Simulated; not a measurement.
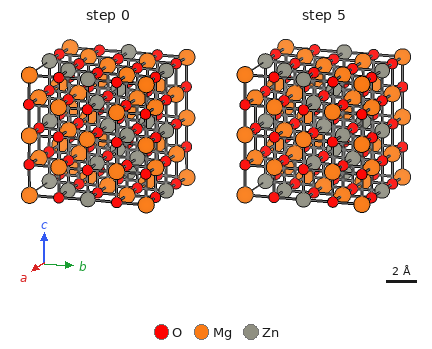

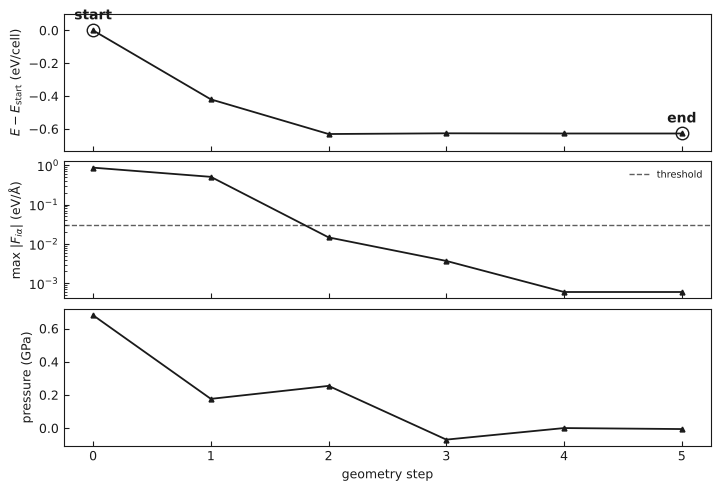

First and last geometry of a relaxation of a crystal of O32Mg20Zn12 (a generated structure, set up in P1), with the history of the run. The picture is a ball-and-stick view of the cell of the calculation, seen slightly off an axis.

Level of theory: DFT, PBEsol, PAW, plane waves. Settings: plane-wave cutoff 420 eV; k-point mesh 1 × 1 × 1; mesh shifted by (0.25, 0.25, 0.25); no spin polarisation; cell relaxed at fixed shape; force threshold 0.03 eV/Å; at most 80 steps.

What do the curves and the structures tell?

It converged. An O atom moves most: 0.083 Å roughly along [−1 3 2]. By element the largest moves are O 0.083 Å, Mg 0.074 Å, Zn 0.053 Å. The cell stays as it was. Near-neighbour distances that change, for instance: O–Zn 2.046 → 2.136 Å, Mg–O 2.204 → 2.116 Å, Mg–O 2.029 → 2.114 Å, Mg–O 2.177 → 2.096 Å. Bond angles that change, for instance: Zn–O–Zn 93.0° → 88.9°, O–Zn–O 86.7° → 90.8°, O–Mg–O 87.2° → 91.0°. The space group stays P1 (No. 1). Over 5 geometry steps the energy falls by 0.628 eV per cell of the calculation. The largest force component goes from 0.87 to 0.0006 eV/Å. Pressure: 0.68 GPa at the start and −0.01 GPa at the end.

The run behind this (64 atoms in its input) took 57 s of wall time on 7 threads of Arm Neoverse V2. The host was shared, so the time is rough. The program was a development build.
